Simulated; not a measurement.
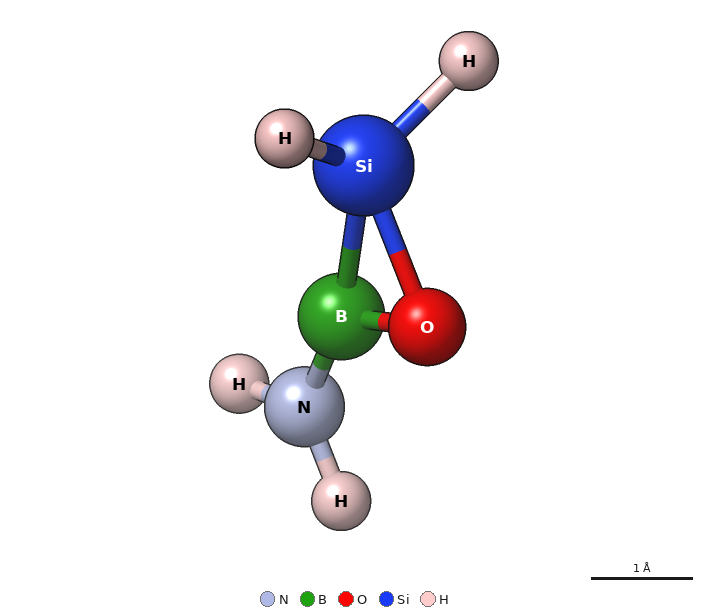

The structure as it stands in the input.

The calculation was set up as follows.

```yaml
crystal:
  periodic: [false, false, false]
  atoms:
    - {symbol: N, position_ang: [-0.560368, 1.583653, -0.439149]}
    - {symbol: B, position_ang: [-0.094387, 0.343694, -0.038669]}
    - {symbol: O, position_ang: [0.408156, -0.107998, 1.153457]}
    - {symbol: Si, position_ang: [0.438647, -1.464844, 0.084438]}
    - {symbol: H, position_ang: [-0.903440, 1.762066, -1.364592]}
    - {symbol: H, position_ang: [-0.580019, 2.377415, 0.180507]}
    - {symbol: H, position_ang: [1.810268, -1.970094, -0.171624]}
    - {symbol: H, position_ang: [-0.426756, -2.580993, 0.539932]}
basis:
  gaussian: {orbitals: "6-31G*"}
hamiltonian: {xc: {name: revPBE}, dispersion: d3bjatm}
md: {timestep: 1 fs, n_steps: 20, ensemble: nve, temperature: 500, initial_velocities: maxwell_boltzmann, seed: 537}
```

It was started with:

```sh
dft run in.yaml --threads 2 --pin off --events-out ev --progress --plain --max-ram 4352MiB
```

Output (its end):

```
mean field -12153.74933068 eV, -446.6420497952 hartree, gradient 2.2e-5 eV, S^2 0.000000; 1 other end points of the search recorded, 0 dependent functions left out
the calculation of the forces begins
reference -12153.74937190 eV, -446.6420513101 hartree; 19, 19 occupied and 53, 53 virtual orbitals, 838 factors
md step    20: t =    20.00 fs  T =   136.4 K  F+E_penalty+E_count = -12154.06597513 eV  E_kin = 0.105770 eV  conserved = -12153.96020516 eV  (29 SCF iters, 3 dispersion substeps)
Total energy: -12154.06601635 eV, -446.6536877790 hartree
Atom 0 at    -0.595728     1.674073    -0.480359 Å, force     1.617609    -1.470494     1.616954 eV/Å
Atom 1 at    -0.075701     0.395109    -0.012426 Å, force    -0.347602     0.161903     0.461900 eV/Å
Atom 2 at     0.402763    -0.097060     1.208450 Å, force    -0.128766     0.178332    -1.112748 eV/Å
Atom 3 at     0.456775    -1.537274     0.061790 Å, force    -0.315440     0.614111     0.354616 eV/Å
Atom 4 at    -1.239927     1.743873    -1.219085 Å, force    -0.850219    -0.094376    -1.466267 eV/Å
Atom 5 at    -0.423567     2.578174    -0.043078 Å, force     0.029372    -0.196894     0.373073 eV/Å
Atom 6 at     1.934464    -1.993842    -0.027927 Å, force    -0.764073     0.048990     0.007002 eV/Å
Atom 7 at    -0.499436    -2.703227     0.523694 Å, force     0.759118     0.758429    -0.234532 eV/Å
Dipole moment:    -0.196011     0.297529    -0.306298 e Å
```

Self-consistency was reached.

The calculation behind this (8 atoms in its input) needed 18 s on 2 threads of Arm Neoverse V2. The host was shared, so the time is rough. The program was a development build.
